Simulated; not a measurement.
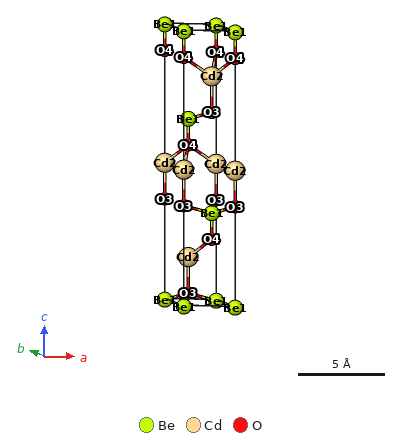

Figure 1. The starting structure (ball-and-stick view of the cell 3 times as large as that of the calculation, set on its symmetry axes, seen slightly off an axis; atoms are numbered from 1 in the order of the input). An atom can appear more than once, as a periodic image.

## Molecular dynamics, with input and output: BeCdO₂ (part 1 of 2)

- system: BeCdO₂ (R3m, 4 atoms in the cell)
- method: DFT, r2SCAN, plane waves, PAW, no spin polarisation

The structure was built on a prototype by a generator; it need not be a known phase. The geometry comes from this level: r2SCAN. It belongs to a series of runs on one base structure; here: nve at 600 K. Figures and captions count atoms from 1; the log counts them from 0 in places.

The input:
```yaml
crystal:
  lattice:
    - [1.5243326383, 0.880073859, 5.445361961]
    - [-1.5243326383, 0.880073859, 5.445361961]
    - [0.0, -1.7601477181, 5.445361961]
  atoms:
    - { symbol: Be, position: [0.9951617304, -0.0048382696, -0.0048382696] }
    - { symbol: Cd, position: [0.4926224132, 0.4926224132, 0.4926224132] }
    - { symbol: O, position: [0.3616376548, 0.3616376548, 0.3616376548] }
    - { symbol: O, position: [0.9005782017, 0.9005782017, 0.9005782017] }
kpoints:
  mp_grid: { grid: [6, 6, 6] }
hamiltonian:
  xc: r2scan
scf:
  occupations: { method: fermi_dirac, width: 0.052 }
md:
  ensemble: nve
  temperature: 600
  timestep: 1.5
  n_steps: 20
  initial_velocities: maxwell_boltzmann
  seed: 5831
```

Run on 4 threads of Arm Neoverse V2, 24 GiB of memory available, shared host.

Run as:
```bash
dft run input.yaml --threads 4 --pin off --max-ram 3686MiB --backend cpu --events-out ev --progress --plain --runs-dir out
```

Output:
```
Warning: md: disabling space-group detection — thermal motion breaks the input geometry's symmetry, so no spatial operation reduces the k-mesh or symmetrises the density; time reversal is kept, so that k and −k are solved as one point where they differ and the mesh holds both, and exact exchange and, on two spinor components, a DFT+U term hold to it where the run has them: on two components no moment then forms, and a state that bears one, which a typed moment (crystal.atoms[].spin; refused beside efield: under a hybrid functional) reaches, can lie lower, under hf by electronvolts; crystal.symmetry.detect: false (a key that needs symmetry detection or time reversal refuses this as the deck is read) with time_reversal: false beside it drops time reversal too
basis.fft_grid_basis auto: the FFT boxes are laid along the combinations [[1, 0, -1], [0, 1, -1], [0, 0, 1]] of the cell's own vectors, 3.049, 3.049 and 5.723 Å long. The dense box has 24×24×45 points. Along the cell's own vectors, as sized, it would have 45×45×45, 3.52 times as many. Of the 6 symmetry operations that the crystal satisfies within crystal.symmetry.tolerance (time reversal apart; of a slab, those that keep its plane) the dense box along the cell's own vectors carries 6, and the one as laid loses 4 of those. basis.fft_grid_basis: typed keeps the cell's own vectors: state it where this run's energies or levels are differenced outside the engine with another run's, or held beside a run that keeps those vectors.
Engine: dft, aarch64-unknown-linux-gnu
Pseudopotentials: kind: paw
Pseudopotential: Be, paw, valence charge 2, recommended cutoff 500 eV (meta_gga), Be.paw
Pseudopotential: Cd, paw, valence charge 20, recommended cutoff 500 eV (meta_gga), Cd.paw
Pseudopotential: O, paw, valence charge 6, recommended cutoff 500 eV (meta_gga), O.paw
Functional definition: r2SCAN
  parameter k0 = 0.174
  parameter k1 = 0.065
  parameter a1 = 4.9479
  exchange = r2scan_x(k0 = k0, k1 = k1, a1 = a1)
  correlation = r2scan_c
Crystal: 4 atoms, lattice volume = 43.831 Å³
Basis set: ecut = 500 eV, 1123 PW (Γ), FFT grids on a1−a3, a2−a3, a3, exchange–correlation on 96×96×180 points (64 copies of the dense FFT grid, shifted against one another)
Bands: 21, of which v1, the nominal top of the filled ones, is band 17 counted from 1 (16 counted from 0)
Symmetry: 1 space group operations
k-points: 112 of 216 (time reversal used)
Non-local potential: Be, projectors of the file, l = 0: 2, l = 1: 2, l = 2: 1
Non-local potential: Cd, projectors of the file, l = 0: 3, l = 1: 2, l = 2: 2, l = 3: 1
Non-local potential: O, projectors of the file, l = 0: 2, l = 1: 2, l = 2: 1
PAW form: soft (Blöchl's): semilocal exchange-correlation on the pseudo side does not see the compensation charge
PAW frozen core: Be, regenerated for the run's functional (the file was generated under x = pbe(κ = 0.804, μ = 0.2195149727645171), c = pbe(β = 0.06672455060314922))
PAW frozen core: Cd, regenerated for the run's functional (the file was generated under x = pbe(κ = 0.804, μ = 0.2195149727645171), c = pbe(β = 0.06672455060314922))
PAW frozen core: O, regenerated for the run's functional (the file was generated under x = pbe(κ = 0.804, μ = 0.2195149727645171), c = pbe(β = 0.06672455060314922))
PAW one-centre angular grid: Be, 302 points (default); XC on 255 of its mesh's 2635 points in the sphere
PAW one-centre angular grid: Cd, 590 points (default); XC on 160 Gauss nodes
PAW one-centre angular grid: O, 302 points (default); XC on 160 Gauss nodes
Initial density: superposition of atomic densities (neutral atoms: chi_scale 0, normalization atom), corrected by the library's trained network
Initial wavefunctions: pseudopotential atomic-orbital guess
Functional: x = r2scan, c = r2scan; τ floored in thin density (d = 2e-4 eV/Å³)
SCF iter   1: F=—  HF=-9500.302862 eV  |F-HF|=—  |Δ(HF+E_count)|=         —  Δρ=1.26e-2  dr2=9.15e-2  dr2_τ=1.68e-1  ethr=1.77e-3  ⟨swp⟩=5.9  Hψ=10745  notcnv=0
preconditioner: auto → none  [insulator: Δε(μ)=1.490 eV  Ē_g=15.276 eV  σ=0.052 eV  W_gap=1.00  n_scr=16 (ndim 8)  ℏωp=28.6 eV  f_vac=0.007  D(μ)=0.00/eV (n_scr^D=0)  ε∞_Penn≈4.5]
SCF iter   2: F=—  HF=-9500.433209 eV  |F-HF|=—  |Δ(HF+E_count)|=   1.30e-1  Δρ=9.74e-3  dr2=3.05e-2  dr2_τ=5.93e-3  ethr=2.69e-4  ⟨swp⟩=3.0  Hψ=5578  notcnv=0
SCF iter   3: F=—  HF=-9500.427411 eV  |F-HF|=—  |Δ(HF+E_count)|=   5.80e-3  Δρ=3.57e-3  dr2=3.23e-3  dr2_τ=3.88e-4  ethr=8.96e-5  ⟨swp⟩=2.2  Hψ=3757  notcnv=0
SCF iter   4: F=—  HF=-9500.427850 eV  |F-HF|=—  |Δ(HF+E_count)|=   4.39e-4  Δρ=1.22e-3  dr2=4.69e-4  dr2_τ=6.97e-5  ethr=9.50e-6  ⟨swp⟩=2.4  Hψ=3959  notcnv=0
SCF iter   5: F=—  HF=-9500.427814 eV  |F-HF|=—  |Δ(HF+E_count)|=   3.58e-5  Δρ=3.67e-4  dr2=6.44e-5  dr2_τ=5.70e-6  ethr=1.38e-6  ⟨swp⟩=2.0  Hψ=3073  notcnv=0
SCF iter   6: F=—  HF=-9500.427799 eV  |F-HF|=—  |Δ(HF+E_count)|=   1.43e-5  Δρ=1.00e-4  dr2=2.52e-6  dr2_τ=4.88e-7  ethr=1.89e-7  ⟨swp⟩=2.0  Hψ=2955  notcnv=0
SCF iter   7: F=—  HF=-9500.427804 eV  |F-HF|=—  |Δ(HF+E_count)|=   4.51e-6  Δρ=5.21e-5  dr2=8.78e-7  dr2_τ=7.74e-8  ethr=7.41e-9  ⟨swp⟩=2.2  Hψ=3949  notcnv=0
SCF iter   8: F=—  HF=-9500.427804 eV  |F-HF|=—  |Δ(HF+E_count)|=   1.27e-7  Δρ=1.13e-5  dr2=2.76e-8  dr2_τ=8.36e-9  ethr=2.58e-9  ⟨swp⟩=2.0  Hψ=3236  notcnv=0
SCF iter   9: F=—  HF=-9500.427804 eV  |F-HF|=—  |Δ(HF+E_count)|=   1.49e-8  Δρ=4.29e-6  dr2=6.18e-9  dr2_τ=3.83e-10  ethr=1.18e-11  ⟨swp⟩=4.0  Hψ=7852  notcnv=0
SCF iter  10: F=-9500.427804 eV  HF=-9500.427804 eV  |F-HF|=6.00e-11  |Δ(HF+E_count)|=  7.11e-10  Δρ=7.14e-7  dr2=1.79e-10  dr2_τ=8.96e-12  ethr=1.18e-11  ⟨swp⟩=4.0  Hψ=7283  notcnv=0
SCF 1 converged in 10 iterations: F = -9500.427804 eV  dr2 = 1.79e-10
  greatest PAW one-centre occupation: 1.002 electrons in one spin orbital (limit 2), on the Cd atom at site 1 (counted from 0), in its partial waves of l = 1
md step     0: t =     0.00 fs  T =   600.0 K  F+E_penalty+E_count = -9500.42780414 eV  E_kin = 0.232668 eV  conserved = -9500.19513614 eV  (10 SCF iters)
Initial density: handed on by an earlier stage of this run
Initial wavefunctions: those handed on with the density
iter 1 solved again at ethr=1.12e-5 eV; its pass at ethr=3.10e-3 eV (dr2=3.80e-3 eV) is discarded
SCF iter   1: F=—  HF=-9500.414658 eV  |F-HF|=—  |Δ(HF+E_count)|=         —  Δρ=3.28e-3  dr2=4.64e-3  dr2_τ=1.45e-2  ethr=1.12e-5  ⟨swp⟩=1.8  Hψ=11314  notcnv=0
automatic band count: iteration 1 solves 20 bands in place of 21: the levels show a gap, and the empty bands left out lie too high to hold charge; the band table lists the bands solved (type scf.n_extra_bands for more)
preconditioner: auto → none  [insulator: Δε(μ)=1.363 eV  Ē_g=14.177 eV  σ=0.052 eV  W_gap=1.00  n_scr=16 (ndim 8)  ℏωp=28.6 eV  f_vac=0.008  D(μ)=0.00/eV (n_scr^D=0)  ε∞_Penn≈5.1]
SCF iter   2: F=—  HF=-9500.414297 eV  |F-HF|=—  |Δ(HF+E_count)|=   3.60e-4  Δρ=1.94e-3  dr2=1.41e-3  dr2_τ=1.95e-4  ethr=1.12e-5  ⟨swp⟩=2.0  Hψ=4030  notcnv=0
SCF iter   3: F=—  HF=-9500.414021 eV  |F-HF|=—  |Δ(HF+E_count)|=   2.76e-4  Δρ=8.69e-4  dr2=2.05e-4  dr2_τ=2.78e-5  ethr=4.15e-6  ⟨swp⟩=2.3  Hψ=3556  notcnv=0
SCF iter   4: F=—  HF=-9500.414018 eV  |F-HF|=—  |Δ(HF+E_count)|=   3.22e-6  Δρ=3.25e-4  dr2=2.36e-5  dr2_τ=2.95e-6  ethr=6.02e-7  ⟨swp⟩=2.2  Hψ=3263  notcnv=0
SCF iter   5: F=—  HF=-9500.414030 eV  |F-HF|=—  |Δ(HF+E_count)|=   1.25e-5  Δρ=1.18e-4  dr2=3.90e-6  dr2_τ=5.46e-7  ethr=6.95e-8  ⟨swp⟩=2.1  Hψ=2982  notcnv=0
SCF iter   6: F=—  HF=-9500.414032 eV  |F-HF|=—  |Δ(HF+E_count)|=   1.21e-6  Δρ=3.57e-5  dr2=2.31e-7  dr2_τ=4.90e-8  ethr=1.15e-8  ⟨swp⟩=2.0  Hψ=3290  notcnv=0
SCF iter   7: F=—  HF=-9500.414032 eV  |F-HF|=—  |Δ(HF+E_count)|=   9.41e-8  Δρ=1.04e-5  dr2=2.02e-8  dr2_τ=4.65e-9  ethr=6.80e-10  ⟨swp⟩=2.6  Hψ=3777  notcnv=0
SCF iter   8: F=-9500.414032 eV  HF=-9500.414032 eV  |F-HF|=3.67e-10  |Δ(HF+E_count)|=   7.99e-9  Δρ=2.42e-6  dr2=9.19e-10  dr2_τ=1.36e-10  ethr=1.18e-11  ⟨swp⟩=4.2  Hψ=7976  notcnv=0
SCF 2 converged in 8 iterations: F = -9500.414032 eV  dr2 = 9.19e-10
md step     1: t =     1.50 fs  T =   564.1 K  F+E_penalty+E_count = -9500.41403162 eV  E_kin = 0.218739 eV  conserved = -9500.19529307 eV  (8 SCF iters)
[... from here on the SCF iterations and repeated set-up lines of each step are left out, up to the last step ...]
SCF 3 converged in 8 iterations: F = -9500.373649 eV  dr2 = 8.53e-10
md step     2: t =     3.00 fs  T =   461.3 K  F+E_penalty+E_count = -9500.37364853 eV  E_kin = 0.178868 eV  conserved = -9500.19478083 eV  (8 SCF iters)
SCF 4 converged in 8 iterations: F = -9500.316458 eV  dr2 = 6.56e-10
md step     3: t =     4.50 fs  T =   317.0 K  F+E_penalty+E_count = -9500.31645822 eV  E_kin = 0.122909 eV  conserved = -9500.19354909 eV  (8 SCF iters)
SCF 5 converged in 8 iterations: F = -9500.262608 eV  dr2 = 3.78e-10
md step     4: t =     6.00 fs  T =   181.9 K  F+E_penalty+E_count = -9500.26260850 eV  E_kin = 0.070523 eV  conserved = -9500.19208572 eV  (8 SCF iters)
SCF 6 converged in 5 iterations: F = -9500.234798 eV  dr2 = 1.84e-10
md step     5: t =     7.50 fs  T =   112.2 K  F+E_penalty+E_count = -9500.23479774 eV  E_kin = 0.043508 eV  conserved = -9500.19128966 eV  (5 SCF iters)
SCF 7 converged in 3 iterations: F = -9500.245091 eV  dr2 = 1.08e-9
md step     6: t =     9.00 fs  T =   137.6 K  F+E_penalty+E_count = -9500.24509108 eV  E_kin = 0.053353 eV  conserved = -9500.19173774 eV  (3 SCF iters)
SCF 8 converged in 3 iterations: F = -9500.286725 eV  dr2 = 1.23e-9
md step     7: t =    10.50 fs  T =   241.5 K  F+E_penalty+E_count = -9500.28672528 eV  E_kin = 0.093633 eV  conserved = -9500.19309196 eV  (3 SCF iters)
SCF 9 converged in 4 iterations: F = -9500.338892 eV  dr2 = 1.41e-9
md step     8: t =    12.00 fs  T =   372.5 K  F+E_penalty+E_count = -9500.33889236 eV  E_kin = 0.144438 eV  conserved = -9500.19445441 eV  (4 SCF iters)
SCF 10 converged in 3 iterations: F = -9500.379746 eV  dr2 = 3.25e-9
md step     9: t =    13.50 fs  T =   476.0 K  F+E_penalty+E_count = -9500.37974582 eV  E_kin = 0.184571 eV  conserved = -9500.19517442 eV  (3 SCF iters)
SCF 11 converged in 8 iterations: F = -9500.396443 eV  dr2 = 9.74e-10
md step    10: t =    15.00 fs  T =   519.0 K  F+E_penalty+E_count = -9500.39644262 eV  E_kin = 0.201275 eV  conserved = -9500.19516779 eV  (8 SCF iters)
SCF 12 converged in 4 iterations: F = -9500.387161 eV  dr2 = 4.91e-10
md step    11: t =    16.50 fs  T =   496.3 K  F+E_penalty+E_count = -9500.38716059 eV  E_kin = 0.192469 eV  conserved = -9500.19469124 eV  (4 SCF iters)
SCF 13 converged in 4 iterations: F = -9500.357755 eV  dr2 = 9.19e-10
md step    12: t =    18.00 fs  T =   422.2 K  F+E_penalty+E_count = -9500.35775487 eV  E_kin = 0.163714 eV  conserved = -9500.19404071 eV  (4 SCF iters)
SCF 14 converged in 3 iterations: F = -9500.317379 eV  dr2 = 9.62e-10
md step    13: t =    19.50 fs  T =   319.7 K  F+E_penalty+E_count = -9500.31737863 eV  E_kin = 0.123963 eV  conserved = -9500.19341558 eV  (3 SCF iters)
SCF 15 converged in 4 iterations: F = -9500.275313 eV  dr2 = 8.01e-10
md step    14: t =    21.00 fs  T =   212.5 K  F+E_penalty+E_count = -9500.27531261 eV  E_kin = 0.082403 eV  conserved = -9500.19290912 eV  (4 SCF iters)
SCF 16 converged in 3 iterations: F = -9500.239325 eV  dr2 = 1.73e-9
md step    15: t =    22.50 fs  T =   120.6 K  F+E_penalty+E_count = -9500.23932490 eV  E_kin = 0.046775 eV  conserved = -9500.19254953 eV  (3 SCF iters)
SCF 17 converged in 3 iterations: F = -9500.215058 eV  dr2 = 1.82e-10
md step    16: t =    24.00 fs  T =    58.6 K  F+E_penalty+E_count = -9500.21505795 eV  E_kin = 0.022722 eV  conserved = -9500.19233556 eV  (3 SCF iters)
SCF 18 converged in 2 iterations: F = -9500.205921 eV  dr2 = 2.76e-9
md step    17: t =    25.50 fs  T =    35.2 K  F+E_penalty+E_count = -9500.20592108 eV  E_kin = 0.013663 eV  conserved = -9500.19225837 eV  (2 SCF iters)
SCF 19 converged in 3 iterations: F = -9500.213158 eV  dr2 = 3.50e-9
md step    18: t =    27.00 fs  T =    53.8 K  F+E_penalty+E_count = -9500.21315763 eV  E_kin = 0.020846 eV  conserved = -9500.19231130 eV  (3 SCF iters)
SCF 20 converged in 3 iterations: F = -9500.235919 eV  dr2 = 6.05e-10
md step    19: t =    28.50 fs  T =   112.0 K  F+E_penalty+E_count = -9500.23591912 eV  E_kin = 0.043425 eV  conserved = -9500.19249364 eV  (3 SCF iters)
iter 1 solved again at ethr=1.47e-6 eV; its pass at ethr=3.10e-3 eV (dr2=4.99e-4 eV) is discarded
SCF iter   1: F=—  HF=-9500.271233 eV  |F-HF|=—  |Δ(HF+E_count)|=         —  Δρ=1.20e-3  dr2=5.75e-4  dr2_τ=3.25e-3  ethr=1.47e-6  ⟨swp⟩=2.0  Hψ=11382  notcnv=0
automatic band count: iteration 1 solves 20 bands in place of 21: the levels show a gap, and the empty bands left out lie too high to hold charge; the band table lists the bands solved (type scf.n_extra_bands for more)
preconditioner: auto → none  [insulator: Δε(μ)=0.967 eV  Ē_g=14.074 eV  σ=0.052 eV  W_gap=1.00  n_scr=16 (ndim 8)  ℏωp=28.6 eV  f_vac=0.009  D(μ)=0.00/eV (n_scr^D=0)  ε∞_Penn≈5.1]
SCF iter   2: F=—  HF=-9500.271302 eV  |F-HF|=—  |Δ(HF+E_count)|=   6.83e-5  Δρ=5.93e-4  dr2=1.30e-4  dr2_τ=1.57e-5  ethr=1.47e-6  ⟨swp⟩=2.0  Hψ=3590  notcnv=0
SCF iter   3: F=—  HF=-9500.271292 eV  |F-HF|=—  |Δ(HF+E_count)|=   1.01e-5  Δρ=3.58e-4  dr2=4.41e-5  dr2_τ=5.35e-6  ethr=3.81e-7  ⟨swp⟩=2.0  Hψ=3553  notcnv=0
SCF iter   4: F=—  HF=-9500.271289 eV  |F-HF|=—  |Δ(HF+E_count)|=   2.96e-6  Δρ=1.10e-4  dr2=2.02e-6  dr2_τ=4.52e-7  ethr=1.30e-7  ⟨swp⟩=2.0  Hψ=3452  notcnv=0
SCF iter   5: F=—  HF=-9500.271289 eV  |F-HF|=—  |Δ(HF+E_count)|=   6.45e-8  Δρ=3.98e-5  dr2=4.97e-7  dr2_τ=7.79e-8  ethr=5.96e-9  ⟨swp⟩=2.0  Hψ=3433  notcnv=0
SCF iter   6: F=—  HF=-9500.271289 eV  |F-HF|=—  |Δ(HF+E_count)|=   1.18e-8  Δρ=1.42e-5  dr2=4.32e-8  dr2_τ=8.58e-9  ethr=1.46e-9  ⟨swp⟩=2.0  Hψ=3485  notcnv=0
SCF iter   7: F=-9500.271289 eV  HF=-9500.271289 eV  |F-HF|=1.40e-9  |Δ(HF+E_count)|=   7.91e-9  Δρ=3.88e-6  dr2=2.47e-9  dr2_τ=5.15e-10  ethr=1.18e-11  ⟨swp⟩=3.0  Hψ=8813  notcnv=0
SCF 21 converged in 7 iterations: F = -9500.271289 eV  dr2 = 2.47e-9
md step    20: t =    30.00 fs  T =   202.4 K  F+E_penalty+E_count = -9500.27128860 eV  E_kin = 0.078479 eV  conserved = -9500.19280967 eV  (7 SCF iters)
iter 1 solved again at ethr=7.27e-12 eV; its pass at ethr=3.10e-3 eV (dr2=2.47e-9 eV) is discarded
SCF iter   1: F=—  HF=-9500.271289 eV  |F-HF|=—  |Δ(HF+E_count)|=         —  Δρ=3.88e-6  dr2=2.47e-9  dr2_τ=5.15e-10  ethr=7.27e-12  ⟨swp⟩=1.1  Hψ=10489  notcnv=0
preconditioner: auto → none  [insulator: Δε(μ)=0.965 eV  Ē_g=15.057 eV  σ=0.052 eV  W_gap=1.00  n_scr=16 (ndim 8)  ℏωp=28.6 eV  f_vac=0.010  D(μ)=0.00/eV (n_scr^D=0)  ε∞_Penn≈4.6]
SCF iter   2: F=-9500.271289 eV  HF=-9500.271289 eV  |F-HF|=5.51e-10  |Δ(HF+E_count)|=   1.28e-9  Δρ=1.88e-6  dr2=5.27e-10  dr2_τ=9.97e-11  ethr=7.27e-12  ⟨swp⟩=4.0  Hψ=7416  notcnv=0
SCF 22 converged in 2 iterations: F = -9500.271289 eV  dr2 = 5.27e-10
```

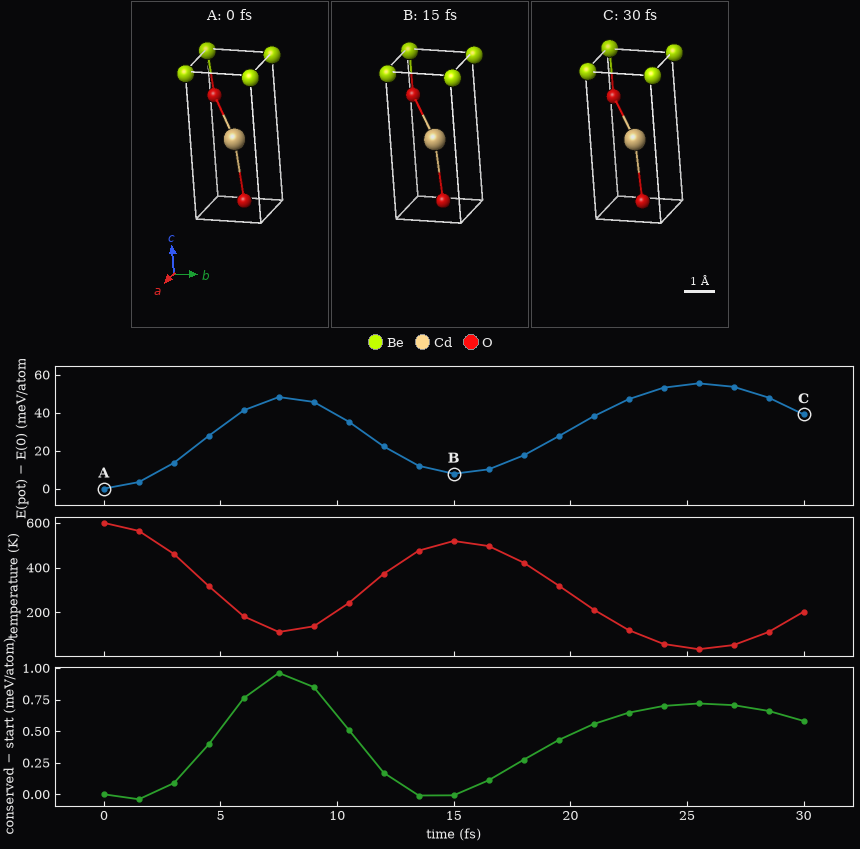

Figure 2. Frames of the molecular dynamics (ball-and-stick, reduced simulation cell, seen slightly off an axis) above the curves, on which the letters mark them. The trajectory kept here has 21 frames over 30 fs. The temperature starts at 600 K, ranges from 35 to 600 K and averages 232 K over the second half. The potential energy ends 39.1 meV/atom above its first value. The conserved quantity stays within 1 meV/atom. With the common drift removed, the root-mean-square displacement is 0.08 Å.

Time and hardware: the r2SCAN dynamics run behind this (4 atoms in its input) took 61 s on 4 threads of Arm Neoverse V2. The machine was shared, so the time is rough. The program was a development build.
